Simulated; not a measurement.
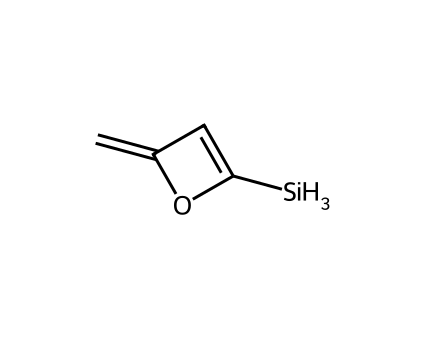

The drawing above gives the connectivity. The computed structure is the end point of a PBE-D4/def2-SVP optimisation. No frequency run is at hand to confirm it as a minimum.

What does the molecule look like in three dimensions?

Formula C₄H₆OSi. As SMILES it reads `C=C1C=C([SiH3])O1`. Independent rings (smallest set): 1 of 4 members. Among its groups: ether, alkene, Si–H bond. Coordination, clear cases only: 2 C trigonal planar; 1 Si tetrahedral; 1 O bent.

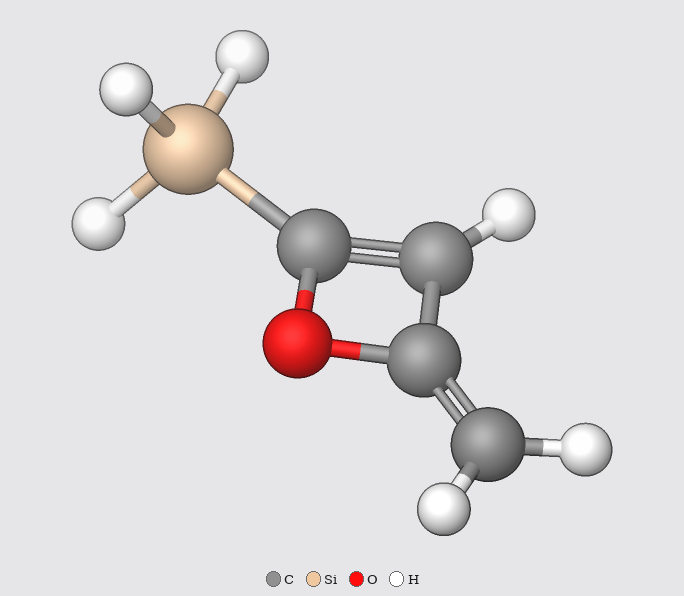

Cost: the calculation behind this (12 atoms in its input) took 13 s of wall time on 4 threads of Arm Neoverse V1. The host was shared, and the program was a development build.
